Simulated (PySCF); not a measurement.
## NMR shielding calculation of C5H2F4S

System: C5H2F4S.
Method: GIAO PBE0/pcseg-1 NMR shielding, non-relativistic, gas phase (PySCF 2.14.0).

Some settings of this run were made unusual or wrong on purpose. The geometry comes from this level: GFN2-xTB, altered. Figures and captions count atoms from 1; the log counts them from 0 in places.

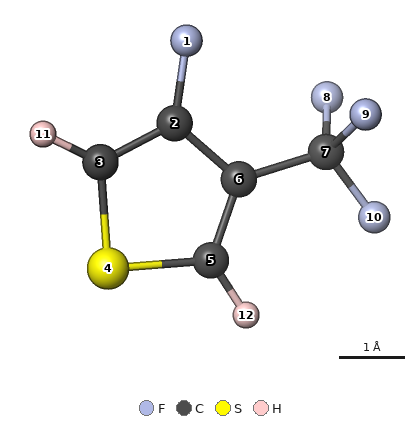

**Figure 1.** The input geometry (ball-and-stick view, seen at a tilt; atoms are numbered from 1 in the order of the input). Bond lengths as drawn: C–C 1.32 to 1.45 Å, C–F 1.29 to 1.30 Å, C–H 1.04 Å and C–S 1.66 Å.

The input
```
{"job": {"kind": "nmr", "xc": "PBE0", "basis": "pcseg-1", "pop": false, "scf": {"max_cycle": 60}}, "charge": 0, "multiplicity": 1}
F      0.668956    -2.017692     0.377460
C      0.827899    -0.769724     0.082175
C      1.999842    -0.220094    -0.165847
S      1.837959     1.398098    -0.509351
C      0.193628     1.333429    -0.320402
C     -0.223129     0.117983    -0.004680
C     -1.607695    -0.247086     0.223976
F     -2.023284    -1.160976    -0.603424
F     -1.807163    -0.709571     1.423377
F     -2.405854     0.771537     0.082223
H      2.930829    -0.679935    -0.161922
H     -0.390824     2.183366    -0.448831
```

The first line tells a small driver script what to run in PySCF; the rest is the geometry in Å.

Run on 1 CPU thread, shared host.

Launched with:
```bash
OMP_NUM_THREADS=1 python <driver script> task.json out
```

The program's output
```
final grid: 124952 points
cycle   1  E = -988.2686916712  dE =  2.686e+00  |g| = 8.242e-01  |ddm| = 4.376e+00
cycle   2  E = -988.2000179126  dE =  6.867e-02  |g| = 1.077e+00  |ddm| = 1.343e+00
cycle   3  E = -988.3866718270  dE = -1.867e-01  |g| = 8.367e-02  |ddm| = 7.828e-01
cycle   4  E = -988.3876716723  dE = -9.998e-04  |g| = 4.561e-02  |ddm| = 1.325e-01
cycle   5  E = -988.3881847496  dE = -5.131e-04  |g| = 1.128e-02  |ddm| = 7.045e-02
cycle   6  E = -988.3882150622  dE = -3.031e-05  |g| = 3.342e-03  |ddm| = 1.890e-02
cycle   7  E = -988.3882176882  dE = -2.626e-06  |g| = 8.437e-04  |ddm| = 4.315e-03
cycle   8  E = -988.3882178420  dE = -1.537e-07  |g| = 2.154e-04  |ddm| = 1.145e-03
cycle   9  E = -988.3882178512  dE = -9.278e-09  |g| = 9.464e-05  |ddm| = 3.163e-04
cycle  10  E = -988.3882178534  dE = -2.150e-09  |g| = 2.089e-05  |ddm| = 1.313e-04
cycle  11  E = -988.3882178535  dE = -9.481e-11  |g| = 7.682e-06  |ddm| = 3.359e-05
converged SCF energy = -988.3882178535

GIAO shielding tensors (ppm)
atom      isotropic    diamagn.    paramagn.     s11        s22        s33       span
  0 F      334.656     472.714    -138.058    236.200    303.514    464.253    228.053
  1 C       44.779     240.986    -196.207    -18.097     64.741     87.694    105.791
  2 C       95.988     266.378    -170.390     32.715     86.494    168.755    136.039
  3 S      385.700    1058.344    -672.644    242.380    411.229    503.491    261.110
  4 C       75.549     254.567    -179.017     -9.888     61.491    175.045    184.933
  5 C       73.309     269.857    -196.549     14.847     55.082    149.997    135.150
  6 C       76.285     233.957    -157.672     67.766     75.499     85.589     17.823
  7 F      273.730     472.642    -198.912    209.225    272.856    339.108    129.883
  8 F      273.762     472.658    -198.895    209.318    272.894    339.075    129.758
  9 F      287.550     472.743    -185.193    226.024    280.272    356.354    130.330
 10 H       26.204      31.506      -5.302     22.268     26.941     29.403      7.135
 11 H       25.358      32.099      -6.741     21.462     26.140     28.473      7.011
```

What the run reported

- outcome: converged
- total energy: −988.388218 hartree
- HOMO: −7.62 eV
- LUMO: −0.92 eV
- dipole moment: 2.87 D
- isotropic shielding, F: 273.7 to 334.7 ppm
- isotropic shielding, C: 44.8 to 96.0 ppm
- isotropic shielding, S: 385.7 ppm
- isotropic shielding, H: 25.4 to 26.2 ppm
- wall time: 22 s
- peak memory: 0.71 GiB

What went wrong

Some settings of this run were drawn to be unusual or wrong. It converged; results that depend on the unusual settings are not reference values.

Hardware: one thread of Arm Neoverse V2. The machine was shared with other jobs.
